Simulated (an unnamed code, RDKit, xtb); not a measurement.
# Isomers of C3H8N2Si, a sample narrowed down

Which of a sample of isomers of C3H8N2Si is the most stable in the gas at 298.15 K, and what are its properties? The sample is small against all isomers, and the most stable one of this formula need not be in it.

Plan: many cheap relaxations first (GFN2-xTB), then density-functional screening, relaxation at PBE-D3(BJ)/def2-SVP, vibrations (at GFN2-xTB) and a final energy. The numbers are computed, not measured.

1 further run of the same task is left out (set aside as unsound or not needed).

### 1 Candidates

Isomers were taken from a list of plausible structures; this is a sample, not all of them. That gives 14 candidates.

| label | SMILES | spin |
| --- | --- | --- |
| c055 | [SiH3]N1CCC=N1 | singlet |
| c153 | [SiH3][C@@H]1C=NNC1 | singlet |
| c266 | CN[SiH2]CC#N | singlet |
| c267 | C#C[Si@H](N)NC | singlet |
| c518 | N#C[SiH2]CCN | singlet |
| c526 | C=C/C=N/[SiH2]N | singlet |
| c585 | C=C/C=N\[SiH2]N | singlet |
| c711 | C#CCN[SiH2]N | singlet |
| c738 | NC[C@@H]1C=N[SiH2]1 | singlet |
| c830 | CN(C)[SiH2]C#N | singlet |
| c880 | C/N=C/[SiH2]C=N | singlet |
| c888 | N=C[C@@H]1C[SiH2]N1 | singlet |
| c927 | CCN[SiH2]C#N | singlet |
| c968 | N#CCC[SiH2]N | singlet |

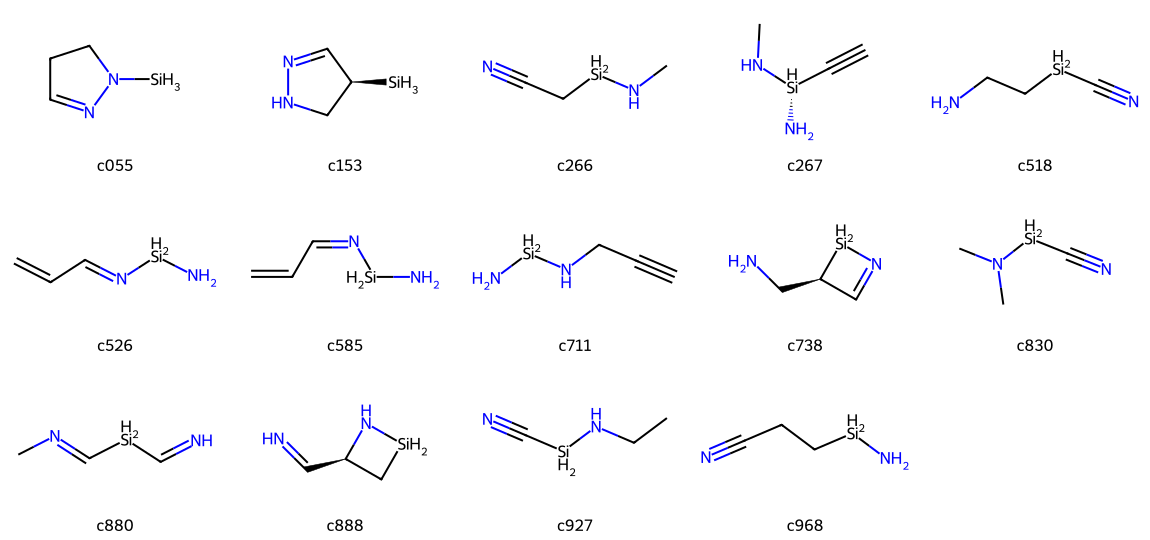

Structural formulas of the candidates.

Candidates are built by distance geometry, with a force field where one applies, in up to four conformers (letters a to d).

### 2 Cheap relaxation of all starts

All 42 starts are relaxed the same way. One of them, c526a (taken from a list of plausible isomers, embedded by distance geometry and MMFF94), in full:

The input, start.xyz:

```xyz
14
c526a
C     -2.799855     0.524168    -3.284565
C     -2.419085     0.422515    -2.059566
C     -1.245618     1.202038    -1.633647
N     -0.847973     1.156694    -0.364055
N      0.641390     1.745124     1.686477
Si     0.537945     2.121305     0.015729
H     -2.329833     1.126526    -4.055812
H     -3.631224    -0.083635    -3.674997
H     -2.894548    -0.220407    -1.309755
H     -0.755541     1.845711    -2.398155
H      0.168237     3.589641    -0.120444
H      1.699592     1.688467    -0.727761
H      0.716058     0.688297     1.642668
H     -0.291089     1.871062     2.046168
```

Command:

```
$ xtb start.xyz --gfn 2 --opt
```

What it wrote (excerpt; [...] marks lines left out):

```text
* xtb version 6.7.1
[...]
          :  # basis functions                  38          :
[...]
          :  # electrons                        34          :
[...]
          :  Hamiltonian                  GFN2-xTB          :
[...]
          :  net charge                          0          :
          :  unpaired electrons                  0          :
[...]
   *** convergence criteria satisfied after 13 iterations ***
[...]
   *** GEOMETRY OPTIMIZATION CONVERGED AFTER 11 ITERATIONS ***
[...]
   *** convergence criteria satisfied after 3 iterations ***
[...]
         ::                     SUMMARY                     ::
         :::::::::::::::::::::::::::::::::::::::::::::::::::::
         :: total energy             -18.049478312694 Eh    ::
         :: gradient norm              0.000881930510 Eh/a0 ::
         :: HOMO-LUMO gap              1.934377541018 eV    ::
         ::.................................................::
         :: SCC energy               -18.326094623574 Eh    ::
         :: -> isotropic ES            0.035416450325 Eh    ::
         :: -> anisotropic ES          0.006157648621 Eh    ::
         :: -> anisotropic XC          0.016895988581 Eh    ::
         :: -> dispersion             -0.008367707459 Eh    ::
         :: repulsion energy           0.276616310881 Eh    ::
         :: add. restraining           0.000000000000 Eh    ::
         :: total charge              -0.000000000000 e     ::
         :::::::::::::::::::::::::::::::::::::::::::::::::::::
[...]
        17        2.0000           -0.3555267              -9.6744 (HOMO)
        18                         -0.2844396              -7.7400 (LUMO)
[...]
     #   Z          covCN         q      C6AA      α(0)
     1   6 C        2.842    -0.073    29.804     8.947
     2   6 C        2.896    -0.030    28.754     8.792
     3   6 C        2.869     0.095    25.889     8.341
     4   7 N        1.741    -0.311    28.832     7.946
     5   7 N        2.541    -0.424    31.088     8.281
     6  14 Si       3.525     0.492    99.904    19.292
     7   1 H        0.926     0.051     2.302     2.373
     8   1 H        0.926     0.052     2.290     2.367
     9   1 H        0.926     0.061     2.182     2.310
    10   1 H        0.923     0.001     3.047     2.730
    11   1 H        0.919    -0.101     5.616     3.707
    12   1 H        0.919    -0.102     5.650     3.718
    13   1 H        0.861     0.144     1.442     1.881
    14   1 H        0.861     0.145     1.437     1.878
[...]
     #   Z sym  total        # sym  WBO       # sym  WBO       # sym  WBO
 ---------------------------------------------------------------------------
     1   6 C    3.983 --     2 C    1.885     8 H    0.977     7 H    0.974
                             4 N    0.119
     2   6 C    3.990 --     1 C    1.885     3 C    1.101     9 H    0.962
     3   6 C    3.967 --     4 N    1.865     2 C    1.101    10 H    0.944
     4   7 N    3.191 --     3 C    1.865     6 Si   1.052     1 C    0.119
     5   7 N    3.155 --     6 Si   1.101    13 H    0.971    14 H    0.971
     6  14 Si   3.968 --     5 N    1.101     4 N    1.052    12 H    0.876
                            11 H    0.876
     7   1 H    0.997 --     1 C    0.974
     8   1 H    0.996 --     1 C    0.977
     9   1 H    0.996 --     2 C    0.962
    10   1 H    1.000 --     3 C    0.944
    11   1 H    0.986 --     6 Si   0.876
[...]
molecular dipole:
                 x           y           z       tot (Debye)
 q only:       -0.370      -0.208      -0.331
   full:       -0.530      -0.299      -0.523       2.040
molecular quadrupole (traceless):
[...]
          | TOTAL ENERGY              -18.049478312694 Eh   |
          | GRADIENT NORM               0.000881930510 Eh/α |
          | HOMO-LUMO GAP               1.934377541018 eV   |
           -------------------------------------------------
[...]
```

### 3 What the search left

42 of the 42 relaxations converged; 1 ended on a minimum already found. 41 distinct structures remain, the lowest 22 here:

| label | start | SMILES after | spin | energy (kcal/mol) |
| --- | --- | --- | --- | --- |
| c055a | drawn | [SiH3]N1CCC=N1 | singlet | 0.0 |
| c585b | drawn | C=C/C=N\[SiH2]N | singlet | 14.4 |
| c266d | drawn | CN[SiH2]CC#N | singlet | 14.5 |
| c266b | drawn | CN[SiH2]CC#N | singlet | 15.0 |
| c266c | drawn | CN[SiH2]CC#N | singlet | 15.5 |
| c585a | drawn | C=C/C=N\[SiH2]N | singlet | 15.7 |
| c266a | drawn | CN[SiH2]CC#N | singlet | 16.4 |
| c526a | drawn | C=C/C=N/[SiH2]N | singlet | 16.8 |
| c585c | drawn | C=C/C=N\[SiH2]N | singlet | 17.0 |
| c968b | drawn | N#CCC[SiH2]N | singlet | 17.5 |
| c968c | drawn | N#CCC[SiH2]N | singlet | 17.9 |
| c526b | drawn | C=C/C=N/[SiH2]N | singlet | 18.0 |
| c968d | drawn | N#CCC[SiH2]N | singlet | 18.2 |
| c968a | drawn | N#CCC[SiH2]N | singlet | 18.5 |
| c927c | drawn | CCN[SiH2]C#N | singlet | 19.6 |
| c927b | drawn | CCN[SiH2]C#N | singlet | 20.0 |
| c830b | drawn | CN(C)[SiH2]C#N | singlet | 20.2 |
| c927a | drawn | CCN[SiH2]C#N | singlet | 20.3 |
| c830a | drawn | CN(C)[SiH2]C#N | singlet | 20.9 |
| c927d | drawn | CCN[SiH2]C#N | singlet | 21.2 |
| c888a | drawn | N=C[C@@H]1C[SiH2]N1 | singlet | 23.2 |
| c888c | drawn | N=C[C@@H]1C[SiH2]N1 | singlet | 23.2 |

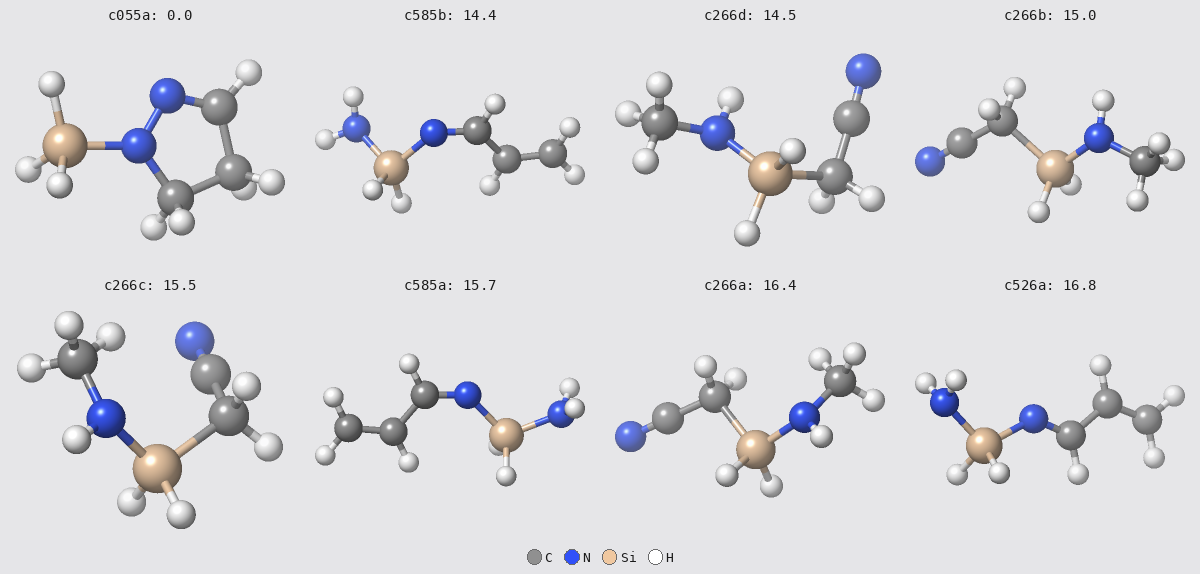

The 8 lowest minima that did not fall apart, with their GFN2-xTB energies in kcal/mol.

### 4 Second filter: single points

A choice of the minima (the low ones first, few conformers of a pattern, up to a cap) and the lowest that fell apart get a single point at r2SCAN-D4/def2-SVP on the tight-binding geometry, and one at HF/STO-3G for comparison. The lowest singlets are also tried as triplets at the same geometry (label ending in t). Within 30 kcal/mol but not screened, among others: c266c, c266a, c585c, c968d, c968a, c927a, c927d, c888b, c711a, c153b and 3 more. The first, c055a:

The input, input.yaml:

```yaml
crystal:
  periodic: [false, false, false]
  atoms:
    - symbol: C
      position_ang: [0.243723, 0.358385, 0.945041]
    - symbol: C
      position_ang: [0.832263, -0.502685, 2.069905]
    - symbol: C
      position_ang: [2.153166, -0.890318, 1.448713]
    - symbol: N
      position_ang: [1.278165, 0.331900, -0.096610]
    - symbol: "N"
      position_ang: [2.330181, -0.417420, 0.284779]
    - symbol: Si
      position_ang: [1.142025, 0.973919, -1.693745]
    - symbol: H
      position_ang: [0.669970, 2.356174, -1.551703]
    - symbol: H
      position_ang: [2.476837, 0.860370, -2.255491]
    - symbol: H
      position_ang: [0.141572, 0.223532, -2.467285]
    - symbol: H
      position_ang: [-0.690270, -0.046901, 0.547309]
    - symbol: H
      position_ang: [0.067553, 1.393074, 1.251298]
    - symbol: H
      position_ang: [0.226165, -1.382812, 2.293470]
    - symbol: H
      position_ang: [0.980142, 0.053515, 2.997357]
    - symbol: H
      position_ang: [2.894548, -1.503276, 1.923043]
basis:
  gaussian:
    orbitals: def2-SVP
hamiltonian:
  xc: r2scan
  dispersion: d4
scf:
  lower_state_search: off
```

Command:

```
$ dft run input.yaml --threads 2 --pin off --max-ram 4350MiB --events-out events.jsonl --progress --plain --runs-dir runs
```

What it wrote (excerpt; [...] marks lines left out):

```text
Warning: RAYON_NUM_THREADS=2 ignored (pool sized by the plan → 2); use --threads N
Functional definition: r2SCAN
  name "r2SCAN"
[...]
1478 factors; their error is unknown
[...]
mean field -14086.49574819 eV, -517.6691705761 hartree, gradient 6.3e-6 eV, S^2 0.000000; 0 other end points of the search recorded, 0 dependent functions left out
reference -14086.49575958 eV, -517.6691709948 hartree; 27, 27 occupied and 101, 101 virtual orbitals, 1478 factors
Total energy: -14086.58195501 eV, -517.6723386185 hartree
Checks for a lower state left out: stability, starts, cluster_reference, orbital_swaps, neighbouring_geometries, increment
```

It took 2.1 s on 2 threads of Intel Xeon at 2.70GHz, shared host.

Relative energies in kcal/mol, each column from its lowest structure that stays in one piece:

| label | SMILES | spin | GFN2-xTB | HF/STO-3G | r2SCAN-D4/def2-SVP |
| --- | --- | --- | --- | --- | --- |
| c968b | N#CCC[SiH2]N | singlet | 17.5 | 9.3 | 0.0 |
| c968c | N#CCC[SiH2]N | singlet | 17.9 | 10.3 | 0.5 |
| c927b | CCN[SiH2]C#N | singlet | 20.0 | 0.0 | 3.2 |
| c927c | CCN[SiH2]C#N | singlet | 19.6 | 0.3 | 3.8 |
| c266d | CN[SiH2]CC#N | singlet | 14.5 | 8.6 | 5.7 |
| c526a | C=C/C=N/[SiH2]N | singlet | 16.8 | 46.9 | 7.3 |
| c266b | CN[SiH2]CC#N | singlet | 15.0 | 9.2 | 7.5 |
| c585a | C=C/C=N\[SiH2]N | singlet | 15.7 | 47.6 | 8.0 |
| c585b | C=C/C=N\[SiH2]N | singlet | 14.4 | 51.5 | 8.9 |
| c830a | CN(C)[SiH2]C#N | singlet | 20.9 | 1.2 | 9.0 |
| c526b | C=C/C=N/[SiH2]N | singlet | 18.0 | 47.7 | 9.4 |
| c830b | CN(C)[SiH2]C#N | singlet | 20.2 | 3.7 | 10.8 |
| c888c | N=C[C@@H]1C[SiH2]N1 | singlet | 23.2 | 40.3 | 22.7 |
| c888a | N=C[C@@H]1C[SiH2]N1 | singlet | 23.2 | 40.5 | 22.9 |
| c055a | [SiH3]N1CCC=N1 | singlet | 0.0 | 17.2 | 26.2 |
| c153a | [SiH3][C@@H]1C=NNC1 | singlet | 25.3 | 31.0 | 37.1 |
| c927bt | CCN[SiH2]C#N | triplet | – | – | 123.6 |
| c968bt | N#CCC[SiH2]N | triplet | – | – | 143.8 |

Measured from c968b, GFN2-xTB misplaces c055a by 44 kcal/mol against r2SCAN-D4/def2-SVP, so minima dropped on its energies alone could hide the lowest isomer.

### 5 Refinement at PBE-D3(BJ)/def2-SVP

6 candidates are relaxed at PBE-D3(BJ)/def2-SVP (chosen among the lowest in one piece, one conformer a pattern). The first, c968b:

The input, input.yaml:

```yaml
crystal:
  periodic: [false, false, false]
  atoms:
    - {symbol: C, position_ang: [-0.378682, -1.369586, 0.578008]}
    - {symbol: C, position_ang: [-0.765404, -1.152086, 1.944317]}
    - {symbol: C, position_ang: [-0.915303, 0.343016, 2.249277]}
    - {symbol: "N", position_ang: [-0.071282, -1.518958, -0.514211]}
    - {symbol: "N", position_ang: [0.893197, 1.606787, 0.363829]}
    - {symbol: Si, position_ang: [0.698580, 1.339731, 2.047492]}
    - {symbol: H, position_ang: [-0.002634, -1.596846, 2.590448]}
    - {symbol: H, position_ang: [-1.709449, -1.681659, 2.115613]}
    - {symbol: H, position_ang: [-1.688843, 0.760948, 1.604798]}
    - {symbol: H, position_ang: [-1.275078, 0.437963, 3.274019]}
    - {symbol: H, position_ang: [0.554800, 2.660261, 2.658383]}
    - {symbol: H, position_ang: [1.763620, 0.586190, 2.735181]}
    - {symbol: H, position_ang: [1.660606, 2.174942, 0.044141]}
    - {symbol: H, position_ang: [0.736621, 0.848446, -0.282604]}
basis:
  gaussian:
    orbitals: def2-SVP
hamiltonian:
  xc: {name: PBE}
  dispersion: d3bj
scf:
  lower_state_search: "off"
relax:
  f_tol: 0.006
```

Command:

```
$ dft run input.yaml --threads 2 --pin off --max-ram 4350MiB --events-out events.jsonl --progress --plain --runs-dir runs
```

What it wrote:

```text
Warning: RAYON_NUM_THREADS=2 ignored (pool sized by the plan → 2); use --threads N
The last accepted step is kept in runs//last_step.txt (removed where the run ends without a failure and the disk answers)
Functional definition: PBE
  name "PBE"
  parameter kappa = 0.804
  parameter beta = 0.06672455060314922
  exchange = pbe_x(kappa = kappa, mu = beta*pi^2/3)
  correlation = pbe_c(beta = beta)
these checks for a lower state are left out or cut short: stability, starts, cluster_reference, orbital_swaps, neighbouring_geometries, increment
1478 factors; their error is unknown
mean field evaluation 1: about -14064.4585 eV, gradient 8.3e1 eV
mean field evaluation 2: about -14031.1427 eV, gradient 1.4e2 eV
mean field evaluation 4: about -14079.0146 eV, gradient 2.1e1 eV
mean field evaluation 8: about -14079.9862 eV, gradient 1.2e-1 eV
mean field evaluation 16: about -14079.9025 eV, gradient 4.6e-4 eV
mean field -14079.90247584 eV, -517.4268722865 hartree, gradient 9.6e-6 eV, S^2 0.000000; 0 other end points of the search recorded, 0 dependent functions left out
the calculation of the forces begins
reference -14079.90251420 eV, -517.4268736960 hartree; 27, 27 occupied and 101, 101 virtual orbitals, 1478 factors
relax step   1: F+E_penalty+E_count = -14080.25169288 eV  Δ(F+E_penalty+E_count) = +0.000e0 eV  max|allowed force component| = 3.287e0 eV/Å  Δτ_max = 0.0000 Å  (20 SCF iters, accepted)
these checks for a lower state are left out or cut short: stability, starts, cluster_reference, orbital_swaps, neighbouring_geometries, increment
1478 factors; their error is unknown
mean field -14080.06666441 eV, -517.4329061049 hartree, gradient 7.8e-7 eV, S^2 0.000000; 0 other end points of the search recorded, 0 dependent functions left out
the calculation of the forces begins
reference -14080.06670323 eV, -517.4329075317 hartree; 27, 27 occupied and 101, 101 virtual orbitals, 1478 factors
relax step   2: F+E_penalty+E_count = -14080.40826818 eV  Δ(F+E_penalty+E_count) = -1.566e-1 eV  max|allowed force component| = 4.681e-1 eV/Å  Δτ_max = 0.0997 Å  (21 SCF iters, accepted)
these checks for a lower state are left out or cut short: stability, starts, cluster_reference, orbital_swaps, neighbouring_geometries, increment
1478 factors; their error is unknown
mean field evaluation 32: about -14080.1421 eV, gradient 2.6e0 eV
mean field -14080.07834714 eV, -517.4333354377 hartree, gradient 2.6e-6 eV, S^2 0.000000; 0 other end points of the search recorded, 0 dependent functions left out
the calculation of the forces begins
reference -14080.07838605 eV, -517.4333368676 hartree; 27, 27 occupied and 101, 101 virtual orbitals, 1478 factors
relax step   3: F+E_penalty+E_count = -14080.42004016 eV  Δ(F+E_penalty+E_count) = -1.177e-2 eV  max|allowed force component| = 2.068e-1 eV/Å  Δτ_max = 0.0535 Å  (21 SCF iters, accepted)
[... 5 lines left out ...]
relax step   4: F+E_penalty+E_count = -14080.42230180 eV  Δ(F+E_penalty+E_count) = -2.262e-3 eV  max|allowed force component| = 9.009e-2 eV/Å  Δτ_max = 0.0253 Å  (21 SCF iters, accepted)
[... 5 lines left out ...]
relax step   5: F+E_penalty+E_count = -14080.42355578 eV  Δ(F+E_penalty+E_count) = -1.254e-3 eV  max|allowed force component| = 4.999e-2 eV/Å  Δτ_max = 0.0262 Å  (21 SCF iters, accepted)
[... 5 lines left out ...]
relax step   6: F+E_penalty+E_count = -14080.42404970 eV  Δ(F+E_penalty+E_count) = -4.939e-4 eV  max|allowed force component| = 2.602e-2 eV/Å  Δτ_max = 0.0240 Å  (20 SCF iters, accepted)
[... 6 lines left out ...]
relax step   7: F+E_penalty+E_count = -14080.42425914 eV  Δ(F+E_penalty+E_count) = -2.094e-4 eV  max|allowed force component| = 2.125e-2 eV/Å  Δτ_max = 0.0240 Å  (21 SCF iters, accepted)
[... 5 lines left out ...]
relax step   8: F+E_penalty+E_count = -14080.42434401 eV  Δ(F+E_penalty+E_count) = -8.487e-5 eV  max|allowed force component| = 2.407e-2 eV/Å  Δτ_max = 0.0192 Å  (21 SCF iters, accepted)
[... 5 lines left out ...]
relax step   9: F+E_penalty+E_count = -14080.42438889 eV  Δ(F+E_penalty+E_count) = -4.488e-5 eV  max|allowed force component| = 7.287e-3 eV/Å  Δτ_max = 0.0060 Å  (14 SCF iters, accepted)
these checks for a lower state are left out or cut short: stability, starts, cluster_reference, orbital_swaps, neighbouring_geometries, increment
1478 factors; their error is unknown
mean field -14080.08217624 eV, -517.4334761543 hartree, gradient 1.3e-6 eV, S^2 0.000000; 0 other end points of the search recorded, 0 dependent functions left out
the calculation of the forces begins
reference -14080.08221504 eV, -517.4334775804 hartree; 27, 27 occupied and 101, 101 virtual orbitals, 1478 factors
relax step  10: F+E_penalty+E_count = -14080.42440353 eV  Δ(F+E_penalty+E_count) = -1.464e-5 eV  max|allowed force component| = 2.951e-3 eV/Å  Δτ_max = 0.0038 Å  (14 SCF iters, accepted)
Total energy: -14080.42444233 eV, -517.4460542013 hartree
Atom 0 at    -0.376271    -1.421969     0.574315 Å, force    -0.000942     0.000119     0.000208 eV/Å
Atom 1 at    -0.816184    -1.169739     1.948035 Å, force    -0.000968     0.000672     0.000465 eV/Å
Atom 2 at    -0.915761     0.337296     2.277186 Å, force     0.000875    -0.000667     0.000173 eV/Å
Atom 3 at     0.007177    -1.557035    -0.524776 Å, force     0.000552    -0.000140    -0.000091 eV/Å
Atom 4 at     0.884411     1.631683     0.299520 Å, force    -0.000261    -0.000274     0.000429 eV/Å
Atom 5 at     0.684224     1.338816     2.005696 Å, force    -0.001202    -0.000421    -0.000855 eV/Å
Atom 6 at    -0.090235    -1.668072     2.626835 Å, force     0.000052     0.000153     0.000192 eV/Å
Atom 7 at    -1.789378    -1.684623     2.101123 Å, force     0.000077    -0.000819    -0.000217 eV/Å
Atom 8 at    -1.719337     0.807275     1.672418 Å, force     0.000158    -0.000194    -0.000472 eV/Å
Atom 9 at    -1.212975     0.441077     3.342192 Å, force     0.000202    -0.000271    -0.000617 eV/Å
Atom 10 at     0.560413     2.676775     2.682325 Å, force     0.000204     0.002951     0.000895 eV/Å
Atom 11 at     1.784306     0.569855     2.715719 Å, force     0.001209    -0.001562     0.000565 eV/Å
Atom 12 at     1.583379     2.321334     0.010785 Å, force    -0.000126     0.000112    -0.000301 eV/Å
Atom 13 at     0.916981     0.816475    -0.322683 Å, force     0.000169     0.000340    -0.000373 eV/Å
Dipole moment:    -0.129704     0.079472     0.484265 e Å
Checks for a lower state left out: stability, starts, cluster_reference, orbital_swaps, neighbouring_geometries, increment
```

It took 24 s on 2 threads of Intel Xeon at 2.70GHz, shared host.

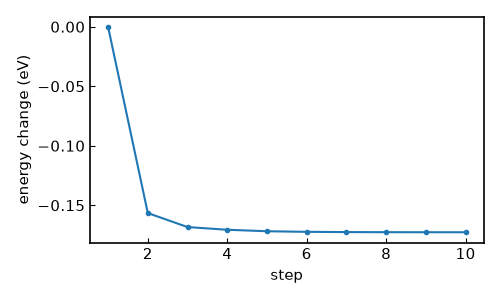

Energy along the run, all evaluated steps.

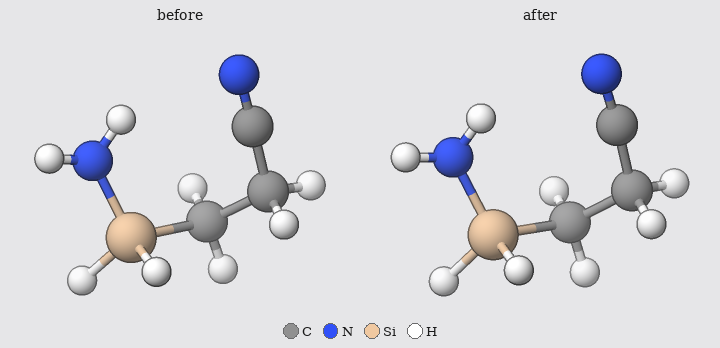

Before and after, at one scale.

After the run. Bond lengths: C1–C2 1.464 Å, C2–C3 1.546 Å, C1–N4 1.172 Å, C3–Si6 1.907 Å, N5–Si6 1.743 Å, C2–H7 1.112 Å, C2–H8 1.112 Å, C3–H9 1.110 Å, C3–H10 1.111 Å, Si6–H11 1.504 Å, Si6–H12 1.518 Å, N5–H13 1.023 Å, N5–H14 1.026 Å. Some angles: C1–C2–C3 112.8°, C2–C1–N4 176.4°, C2–C3–Si6 115.3°, C3–Si6–N5 108.9°, C1–C2–H7 107.4°, C1–C2–H8 108.2°, C3–C2–H7 110.4°, C3–C2–H8 111.5°, C2–C3–H9 110.1°, C2–C3–H10 108.2°.

### 6 Ranking at PBE-D3(BJ)/def2-SVP

| label | spin | r2SCAN-D4/def2-SVP (kcal/mol) | PBE-D3(BJ)/def2-SVP, relaxed (kcal/mol) | time |
| --- | --- | --- | --- | --- |
| c968b | singlet | 0.0 | 0.0 | 24 s |
| c927b | singlet | 3.2 | 2.3 | 48 s |
| c266d | singlet | 5.7 | 5.3 | 22 s |
| c526a | singlet | 7.3 | 5.7 | 36 s |
| c585a | singlet | 8.0 | 8.1 | 20 s |
| c830a | singlet | 9.0 | 9.4 | 15 s |

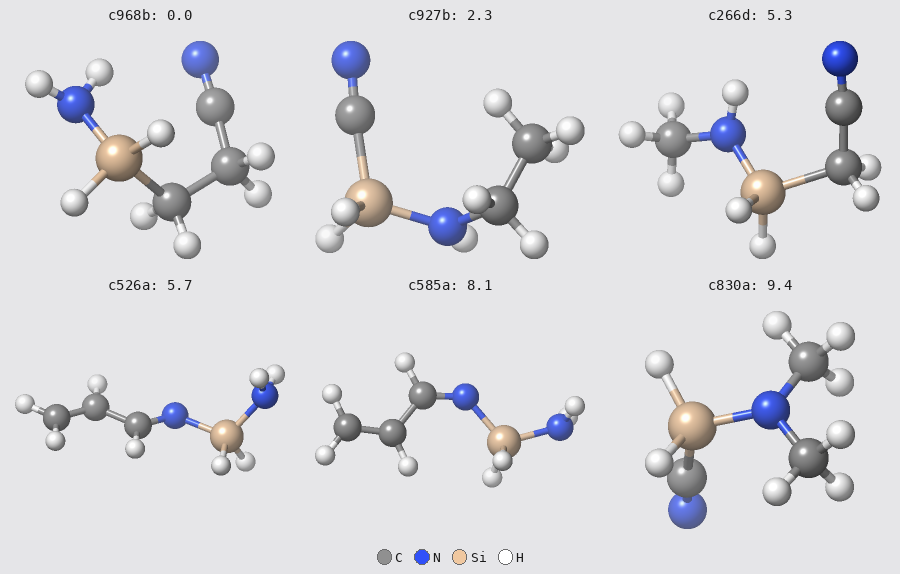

The relaxed structures, with energies at PBE-D3(BJ)/def2-SVP in kcal/mol.

[end of part 1 of 2]
